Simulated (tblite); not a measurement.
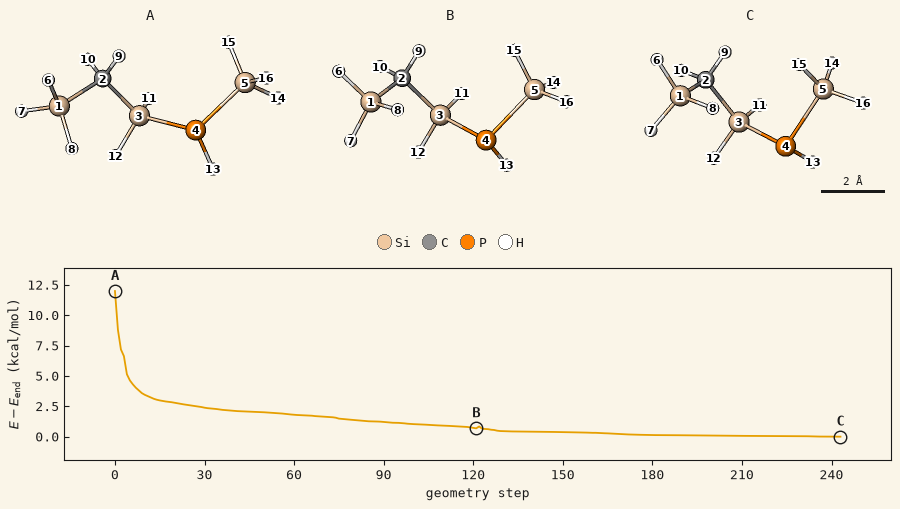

Frames of a relaxation of CH₁₁PSi₃, marked on the history of the run. The picture is a ball-and-stick view, seen at a tilt.

Computed with GFN2-xTB geometry optimisation, gas phase in tblite. 

Question: Describe the path.

Answer: The atom that moves furthest after the best rigid fit is H15 (2.28 Å). By element the largest moves are H 2.28 Å, Si 0.88 Å, P 0.62 Å, C 0.50 Å. Some distances before and after: P4–H13 1.473 → 1.378 Å, Si3–P4 2.182 → 2.237 Å, P4–Si5 2.192 → 2.226 Å, C2–Si3 1.868 → 1.899 Å. Among the angles between lasting bonds that change: Si3–P4–Si5 113.5° → 101.9°, Si3–P4–H13 106.1° → 94.9°, Si5–P4–H13 106.2° → 95.6°. Among other motions, groups turn about P4–Si5 by about 50°, C2–Si3 by about 40°, Si1–C2 by about 35°. After 243 geometry steps the energy has fallen by 12.0 kcal/mol. The run took 2 s on 1 thread of Arm Neoverse V1 (shared host). From step 0 to 121: H8 moves most (1.77 Å), energy −11.3 kcal/mol. From step 121 to 243: H atoms move most (1.05 Å), energy −0.69 kcal/mol.
